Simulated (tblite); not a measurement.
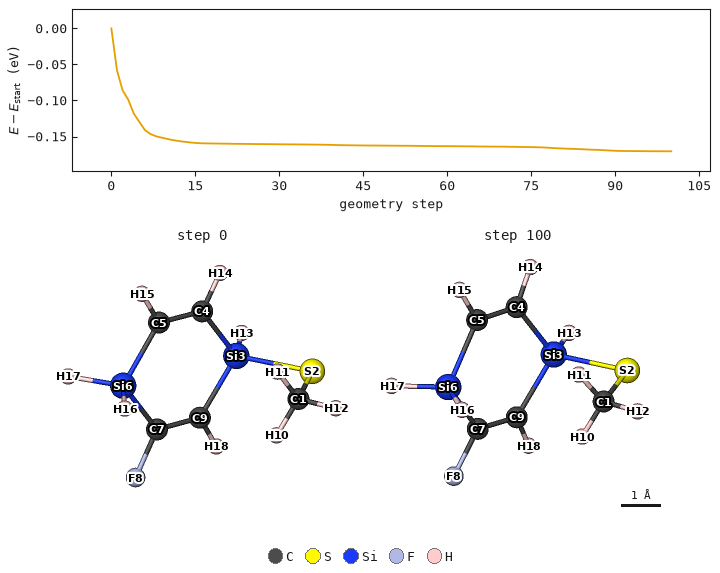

First and last geometry of a relaxation of C₅H₉FSSi₂, with the history of the run. A ball-and-stick model, seen at a tilt.

Level of theory: tblite, GFN2-xTB geometry optimisation, gas phase. 

What do the curves and the structures tell?

It converged. The atom that moves furthest after the best rigid fit is H16 (0.55 Å). By element the largest moves are H 0.55 Å, C 0.29 Å, Si 0.28 Å, S 0.14 Å, F 0.08 Å. Some distances before and after: Si3–C4 1.842 → 1.882 Å, Si3–C9 1.841 → 1.874 Å, C4–C5 1.360 → 1.333 Å, Si6–H16 1.497 → 1.470 Å. Among the angles between lasting bonds that change: S2–Si3–H13 109.6° → 103.7°, Si3–C9–H18 114.0° → 119.1°, Si3–C9–C7 126.6° → 121.9°. The energy falls by 0.171 eV in 100 geometry steps.

Timing: the GFN2-xTB geometry optimisation behind this (18 atoms in its input) took 1.6 s (wall time) on one thread of Arm Neoverse N1, with a peak memory of 0.18 GiB. The host was shared with other jobs.
